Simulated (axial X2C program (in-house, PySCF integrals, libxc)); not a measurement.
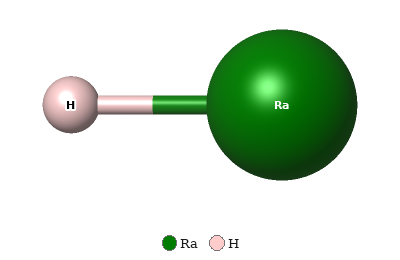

Figure 1. The molecule at the reference distance of 2.220 Å.

## RaH⁺: relativistic diatomic calculation

- system: RaH⁺, single determinant with Ω = 0.
- method: TPSS, two-component X2C with atomic mean-field Coulomb and Gaunt terms, Ra dyall-cv3z, H dyall-v3z (cores contracted) (axial X2C program (in-house, PySCF integrals, libxc))

**Summary**

```tsv
quantity	value
outcome	converged
bond length rₑ	2.220 Å
ωₑ	1318 cm⁻¹
energy at the minimum	−24998.99721 hartree
depth below the fragments	2.46 eV
hardware	1 thread of AMD EPYC (Zen 3), 24 GiB of memory available, shared host
wall time	4.6 s
peak memory	0.67 GiB
```

**Input**
```
{"zs": [88, 1], "q": 1, "bas": ["dyall-cv3z", "dyall-v3z"], "levels": ["PBE0", "HF", "TPSS"], "cc": true, "r0": 2.33, "thr": -2.0, "nmax": 90, "npts": 10, "nst": 2, "ntry": 6}
```

The line is the task of a batch: nuclear charges, charge, bases, the levels to run, a first guess of the distance and further settings. This report covers TPSS with spin-orbit coupling. The log is that of the reference distance 2.22 Å.

Launched within a batch (the task file carries these settings):
```bash
python <driver script> task.json out
```

**Output**
```
two-component X2C + atomic mean field  TPSS
basis functions 196  fitting functions 1033  grid points 5062
iter        total energy     max residual
   1     -24998.995379339     3.21e-01
   2     -24998.996929548     9.76e-03
   3     -24998.997155494     3.78e-02
   4     -24998.997211166     3.58e-03
   5     -24998.997211835     3.50e-04
   6     -24998.997211983     3.50e-04
   7     -24998.997211993     5.04e-05
   8     -24998.997212004     6.21e-05
   9     -24998.997212004     1.63e-05
converged
one-electron -34006.07646138  Coulomb 9459.48072574  exact exchange 0.00000000  xc functional -447.35692064  nuclear repulsion 20.97639395  atomic mean-field constant -26.02094967
```

**The points of the curve**

```
R (Å)    E (hartree)  dipole (D; origin at the first atom, positive when the second is positive)  highest filled (eV)  lowest empty (eV)
1.931  −24998.984142                                                                       −3.53                −9.68              −6.61
2.020  −24998.991499                                                                       −3.88                −9.62              −6.65
2.087  −24998.994841                                                                       −4.13                −9.57              −6.68
2.153  −24998.996659                                                                       −4.36                −9.51              −6.71
2.220  −24998.997212                                                                       −4.57                −9.44              −6.75
2.298  −24998.996547                                                                       −4.80                −9.36              −6.79
2.375  −24998.994747                                                                       −5.01                −9.27              −6.83
2.475  −24998.991148                                                                       −5.26                −9.16              −6.88
2.597  −24998.985336                                                                       −5.52                −9.04              −6.95
2.775  −24998.975192                                                                       −5.82                −8.87              −7.04
```

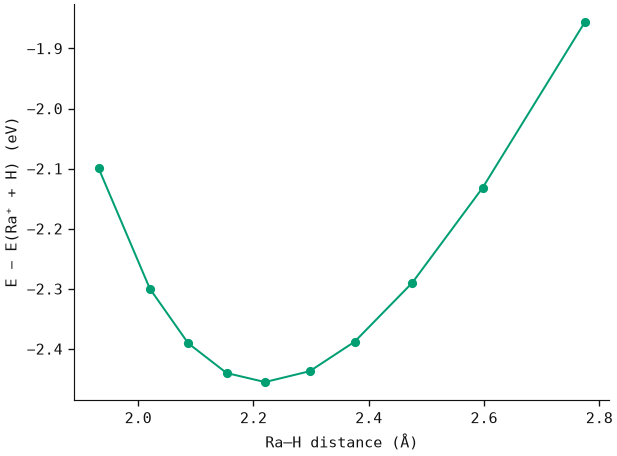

Figure 2. Energy at 10 bond lengths, for one set of occupations held fixed; the line joins the points. A polynomial of degree 6 through 9 points gives rₑ = 2.220 Å, ωₑ = 1318 cm⁻¹, ωₑxₑ = 14 cm⁻¹ and Bₑ = 3.410 cm⁻¹. The minimum lies 2.46 eV below Ra⁺ + H, each computed as one determinant at the same level.

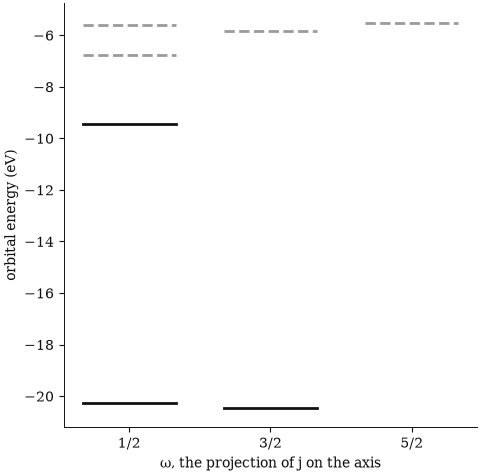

Figure 3. Orbital energies near the frontier at 2.22 Å, filled (solid) and empty (dashed); the Kramers partners at −ω are degenerate and not drawn. The highest filled spinor (1/2; 57 % H s, 20 % Ra d) lies at −9.44 eV, the lowest empty one (1/2; 67 % Ra s, 23 % Ra d) at −6.75 eV.
